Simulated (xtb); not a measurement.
**C3H9BF− (SMILES CC(C)[BH2-]F) at GFN2-xTB**

Aim: a geometry optimisation of C3H9BF−. 

Program for the calculation: xtb 6.7.1 later snapshot.

5 further runs of the same task are left out: 5 set aside as unsound or not needed.

### 1 Starting point

C3H9BF− has 14 atoms, charge -1, and is taken as a singlet. As SMILES, `CC(C)[BH2-]F`. All atoms were displaced at random from a relaxed shape. The run starts from this shape.

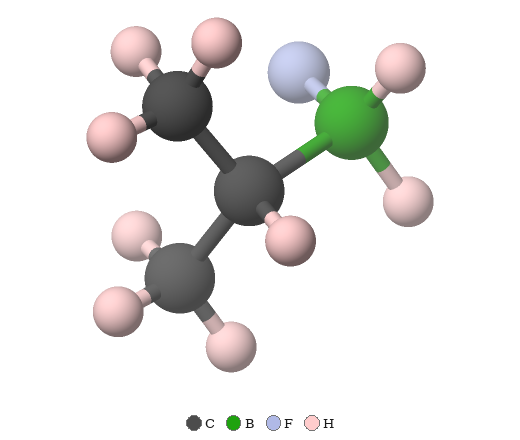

The structure, seen from a chosen angle (carbon dark grey, boron green, fluorine light blue, hydrogen pink).

### 2 A structure relaxation at GFN2-xTB

Input file start.xyz:

```xyz
14
C3H9BF
C     -0.733660     0.421990     1.220670
C      0.014800    -0.402660     0.156610
C      1.471340    -0.167010     0.176250
B     -0.602270    -0.158120    -1.459830
F     -0.583550     1.247530    -1.772020
H     -1.767280     0.134710     1.307410
H     -0.625520     1.459710     0.994760
H     -0.306730     0.299760     2.130690
H     -0.091450    -1.525350     0.486790
H      1.935740    -0.249480     1.095860
H      2.074890    -0.687530    -0.509730
H      1.639690     0.933910    -0.179970
H     -1.849850    -0.373540    -1.376940
H     -0.066570    -0.841040    -2.123090
```

Run with:

```bash
xtb start.xyz --opt tight --gfn 2 --chrg -1 -u 0 > out.txt
```

Output:

```text
* xtb version 6.7.1
[...]
          :  # basis functions                  29          :
[...]
          :  # electrons                        32          :
[...]
          :  Hamiltonian                  GFN2-xTB          :
[...]
          :  net charge                         -1          :
          :  unpaired electrons                  0          :
[...]
   *** convergence criteria satisfied after 12 iterations ***
[...]
   *** GEOMETRY OPTIMIZATION CONVERGED AFTER 8 ITERATIONS ***
[...]
   *** convergence criteria satisfied after 3 iterations ***
[...]
         ::                     SUMMARY                     ::
         :::::::::::::::::::::::::::::::::::::::::::::::::::::
         :: total energy             -17.229978465127 Eh    ::
         :: gradient norm              0.000495505334 Eh/a0 ::
         :: HOMO-LUMO gap             12.069756006396 eV    ::
         ::.................................................::
         :: SCC energy               -17.398824481860 Eh    ::
         :: -> isotropic ES            0.172498364251 Eh    ::
         :: -> anisotropic ES          0.015555149763 Eh    ::
         :: -> anisotropic XC          0.003557478383 Eh    ::
         :: -> dispersion             -0.009286013155 Eh    ::
         :: repulsion energy           0.168846016733 Eh    ::
         :: add. restraining           0.000000000000 Eh    ::
         :: total charge              -1.000000000000 e     ::
         :::::::::::::::::::::::::::::::::::::::::::::::::::::
[...]
        16        2.0000           -0.1620542              -4.4097 (HOMO)
        17                          0.2815012               7.6600 (LUMO)
[...]
     #   Z          covCN         q      C6AA      α(0)
     1   6          3.753    -0.073    21.960     6.682
     2   6          3.755    -0.095    22.375     6.745
     3   6          3.753    -0.073    21.961     6.683
     4   5          3.426     0.315    16.679     6.804
     5   9          0.717    -0.481    14.595     4.511
     6   1          0.925    -0.002     3.092     2.750
     7   1          0.925     0.014     2.824     2.628
     8   1          0.923    -0.030     3.642     2.984
     9   1          0.923    -0.048     4.050     3.147
    10   1          0.923    -0.030     3.639     2.983
    11   1          0.925    -0.002     3.092     2.750
    12   1          0.925     0.014     2.828     2.630
    13   1          0.913    -0.254    15.932     6.243
    14   1          0.913    -0.254    15.928     6.243
[...]
molecular dipole:
                 x           y           z       tot (Debye)
 q only:        0.835      -0.373       2.049
   full:        0.981      -0.366       2.354       6.549
molecular quadrupole (traceless):
[...]
          | TOTAL ENERGY              -17.229978465127 Eh   |
          | GRADIENT NORM               0.000495505334 Eh/α |
          | HOMO-LUMO GAP              12.069756006396 eV   |
           -------------------------------------------------
[...]
```

Standard error:

```text
normal termination of xtb
```

Wall time 0.062 s (1 thread of Arm Neoverse V1, shared host).

Step by step:

```csv
step,energy from the first frame kept (eV)
0,0.0000
1,-0.7500
2,-0.8668
3,-0.8706
4,-0.8748
5,-0.8752
6,-0.8754
7,-0.8754
```

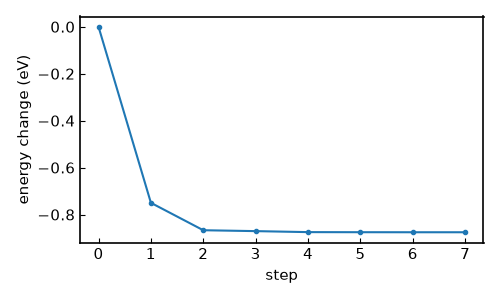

Energy along the run.

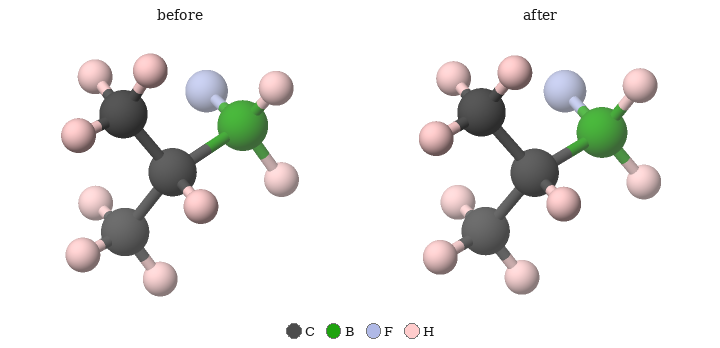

Before and after, at one scale.

After the run. Bond lengths: C1–C2 1.527 Å, C2–C3 1.527 Å, C2–B4 1.660 Å, B4–F5 1.449 Å, C1–H6 1.089 Å, C1–H7 1.089 Å, C1–H8 1.099 Å, C2–H9 1.102 Å, C3–H10 1.099 Å, C3–H11 1.089 Å, C3–H12 1.089 Å, B4–H13 1.224 Å, B4–H14 1.224 Å. Some angles: C1–C2–C3 109.1°, C1–C2–B4 111.9°, C3–C2–B4 111.9°, C2–B4–F5 109.3°, C1–C2–H9 107.7°, C3–C2–H9 107.7°, B4–C2–H9 108.4°, C2–C1–H6 110.3°, C2–C1–H7 109.5°, C2–C1–H8 112.4°.

### 3 What came out

At GFN2-xTB:

| quantity | value |
| --- | --- |
| total energy at the end | -17.22998 Eh |
| HOMO energy | -4.41 eV |
| LUMO energy | 7.66 eV |
| HOMO–LUMO gap | 12.07 eV |
| dispersion energy | -24.38 kJ/mol |
| mean polarisability (D4 model) | 63.8 bohr³ |

At the final geometry: Bond lengths: C1–C2 1.527 Å, C2–C3 1.527 Å, C2–B4 1.660 Å, B4–F5 1.449 Å, C1–H6 1.089 Å, C1–H7 1.089 Å, C1–H8 1.099 Å, C2–H9 1.102 Å, C3–H10 1.099 Å, C3–H11 1.089 Å, C3–H12 1.089 Å, B4–H13 1.224 Å, B4–H14 1.224 Å. Some angles: C1–C2–C3 109.1°, C1–C2–B4 111.9°, C3–C2–B4 111.9°, C2–B4–F5 109.3°, C1–C2–H9 107.7°, C3–C2–H9 107.7°, B4–C2–H9 108.4°, C2–C1–H6 110.3°, C2–C1–H7 109.5°, C2–C1–H8 112.4°. The optimisation took 8 steps and changed the energy by -0.875 eV. Mulliken charges run from -0.48 on F5 to +0.31 on B4.
